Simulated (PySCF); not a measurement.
# C₂H₆AlF₃S (Al(SMe2)F3): what the fields show

Input

```
{"job": {"kind": "nmr", "xc": "PBE0", "basis": {"default": "pcSseg-1", "Al": "pcSseg-2"}}, "charge": 0, "multiplicity": 1}
Al     0.464347     0.704474    -1.692404
S      0.434045     0.650509     0.702594
C      0.982711    -1.066056     0.865904
C     -1.361203     0.467882     0.845066
H      0.465811    -1.681765     0.117657
H      0.795664    -1.417793     1.888870
H      2.062328    -1.066774     0.663582
H     -1.709103    -0.265122     0.104649
H     -1.622020     0.168083     1.868497
H     -1.790993     1.453440     0.621660
F      2.088193     0.653047    -2.048914
F     -0.409333     2.085546    -2.009299
F     -0.369827    -0.737581    -1.905643
```

Run with:

```sh
OMP_NUM_THREADS=1 python probes_run.py task.json out
```

Geometry: PBE0-D3(BJ)/def2-SVP.

Theory: PBE0/pcSseg-1 Al:pcSseg-2, SCF density, gas phase, non-relativistic (PySCF 2.14.0).

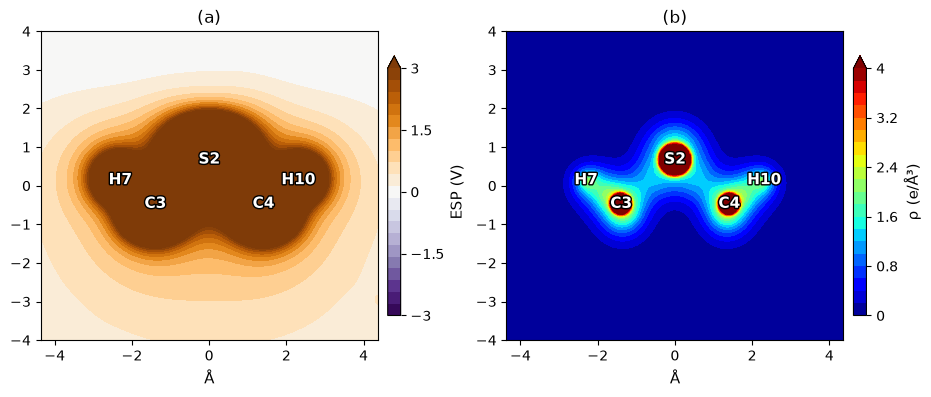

Figure 1. (a) molecular electrostatic potential; (b) total electron density on the plane of atoms C3, S2 and C4.

Question: What does the map show?

Answer: The section cuts through S, C and H sites.
C–S (1.81 Å): ρ at the midpoint is about 1.3 e/Å³.
C–H (1.10 Å): the density is about 2 e/Å³ at the midpoint.
The potential has no marked negative region in this plane.

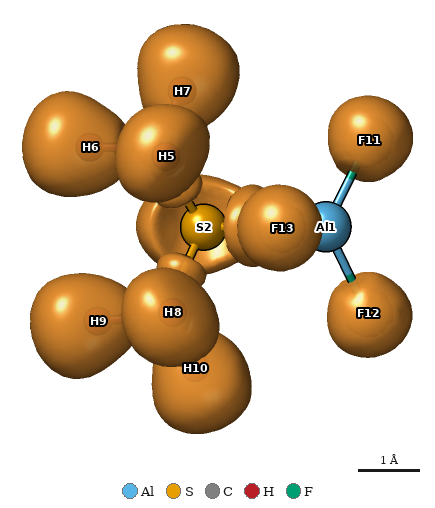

Figure 2. Isosurface of the ELF at 0.8 (orange), seen across its widest extent. Core shells and regions of very low density are left out.

Question: Describe the localisation domains.

Answer: The surface consists of two regions between bonded C–S atoms (shared pairs), six regions around hydrogen nuclei, one region on S in which the atom's valence shell and bonds are merged and three regions wrapped around F (the valence shell of each).


Al–F (1.66 Å): the ELF peaks at about 0.85 in the valence shell of F, 0.6 Å from its nucleus, and is about 0.30 at the midpoint. C–S (1.81 Å): the ELF peaks at about 0.95 between the atoms: a covalent bond.

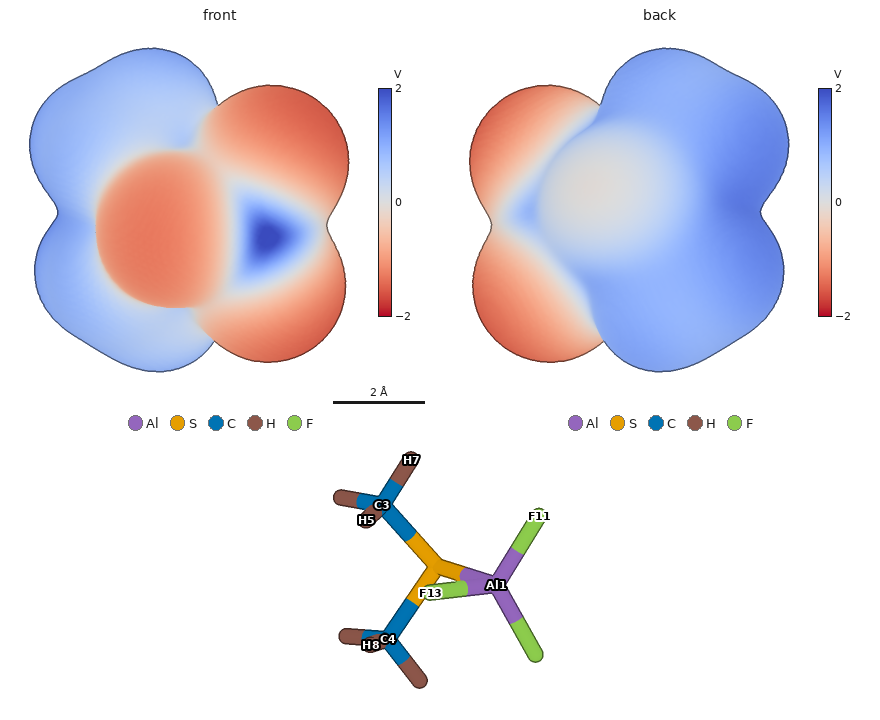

Figure 3. The electrostatic potential painted on the density surface at 0.001 e/bohr³, seen from the front and from behind; the colour scale runs from red (negative) to blue (positive). The bare structure is drawn below in the same view.

Question: Describe the electrostatic potential map.

Answer: The most negative region (about −1.5 V, or −35 kcal/mol for a unit charge) lies over F11 and F12, the most positive (about +1.8 V, or +42 kcal/mol for a unit charge) over Al1.

Timing: the PBE0/pcSseg-1 Al:pcSseg-2 NMR shielding run behind this (13 atoms in its input) took 43 s on one thread of Intel Xeon at 2.7 GHz, with a peak memory of 1.1 GiB. The host was shared with other jobs, which can slow a run.
